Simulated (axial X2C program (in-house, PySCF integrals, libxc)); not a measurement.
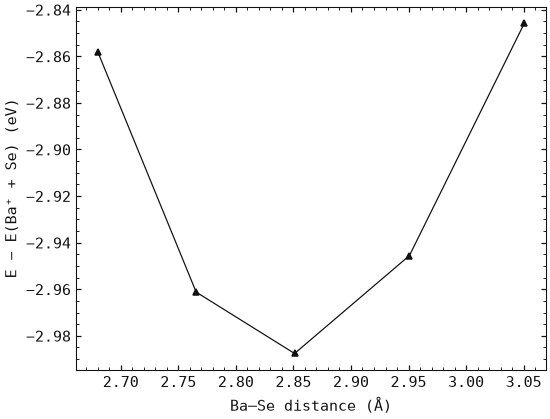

*Energy at 5 bond lengths, for one set of occupations held fixed; the line joins the points.*

A polynomial of degree 3 through 5 points gives rₑ = 2.843 Å, ωₑ = 209.5 cm⁻¹ and Bₑ = 0.04122 cm⁻¹. The minimum lies 2.99 eV below Ba⁺ + Se, each computed as one determinant at the same level.

**BaSe⁺: relativistic diatomic calculation**

- system: BaSe⁺, single determinant with M_S = 1/2 and |Λ| = 1.
- method: PBE0, spin-free X2C-1e, Ba dyall-cv3z, Se dyall-cv3z (cores contracted) (axial X2C program (in-house, PySCF integrals, libxc))

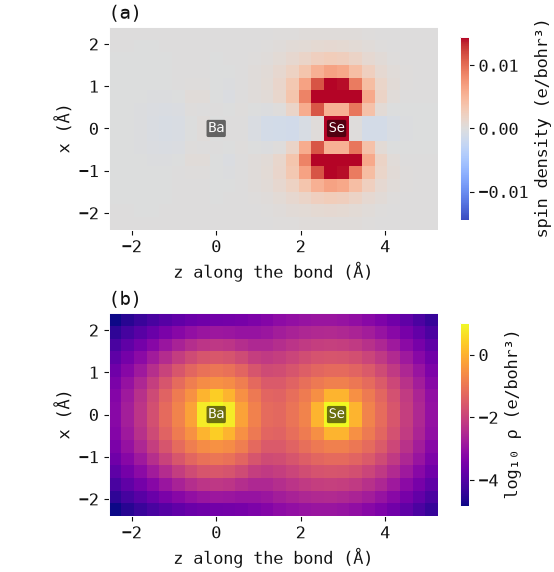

*(a) spin density; (b) electron density on a logarithmic scale, in a plane that holds the axis, at 2.85 Å, on points 0.3 Å apart (one half computed, the other mirrored); the structure near the nuclei is finer than these points.*

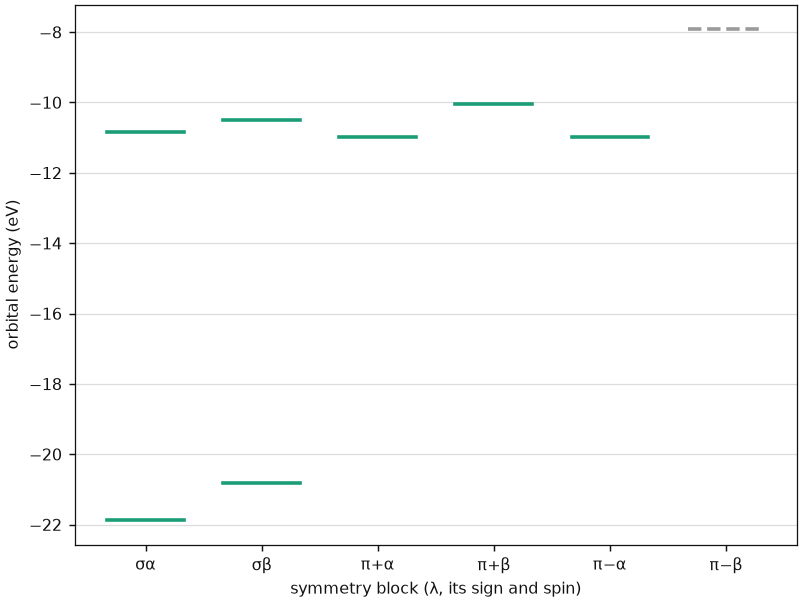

*Orbital energies near the frontier at 2.85 Å, filled (solid) and empty (dashed); a label such as π−α means λ = −1 and α spin.*

The highest filled orbital (π+β; 80 % Se p, 13 % Ba d) lies at −10.04 eV, the lowest empty one (π−β; 75 % Se p, 19 % Ba d) at −7.91 eV.

Input and output of the run follow.

### Input file
```
{"zs": [56, 34], "q": 1, "bas": ["dyall-cv3z", "dyall-cv3z"], "levels": ["PBE0", "HF", "TPSS"], "cc": true, "r0": 2.68, "thr": -2.0, "nmax": 90, "npts": 10, "nst": 2, "ntry": 6}
```

The line is the task of a batch: nuclear charges, charge, bases, the levels to run, a first guess of the distance and further settings. This report covers PBE0 without spin-orbit coupling. The log is that of the reference distance 2.851 Å, started from orbitals converged before.

The run was one of a batch that the task file lists, launched with:
```bash
python <driver script> task.json out
```

### The program's output
```
spin-free X2C-1e  PBE0
basis functions 247  fitting functions 1310  grid points 5807
iter        total energy     max residual
   1     -10563.976043097     2.37e-06
   2     -10563.976043098     2.10e-06
converged
one-electron -15175.78177595  Coulomb 4546.45206604  exact exchange -70.94062573  xc functional -217.10921836  nuclear repulsion 353.40351091
```

### The points of the curve

| R (Å) | E (hartree) | dipole (D; origin at the first atom, positive when the second is positive) | highest filled (eV) | lowest empty (eV) |
| --- | --- | --- | --- | --- |
| 2.680 | −10563.971279 | −4.05 | −10.49 | −8.33 |
| 2.765 | −10563.975074 | −4.44 | −10.26 | −8.12 |
| 2.851 | −10563.976043 | −4.81 | −10.04 | −7.91 |
| 2.951 | −10563.974497 | −5.23 | −9.81 | −7.70 |
| 3.051 | −10563.970832 | −5.63 | −9.60 | −7.50 |

### Summary

- outcome: converged
- bond length rₑ: 2.843 Å
- ωₑ: 209.5 cm⁻¹
- energy at the minimum: −10563.97605 hartree
- depth below the fragments: 2.99 eV
- largest ⟨S²⟩ along the curve: 0.76
- hardware: 1 thread of Arm Neoverse V2, 24 GiB of memory available, shared host
- wall time: 4.2 s

### Notes

To bear in mind: 5 of the 10 points asked for were kept.
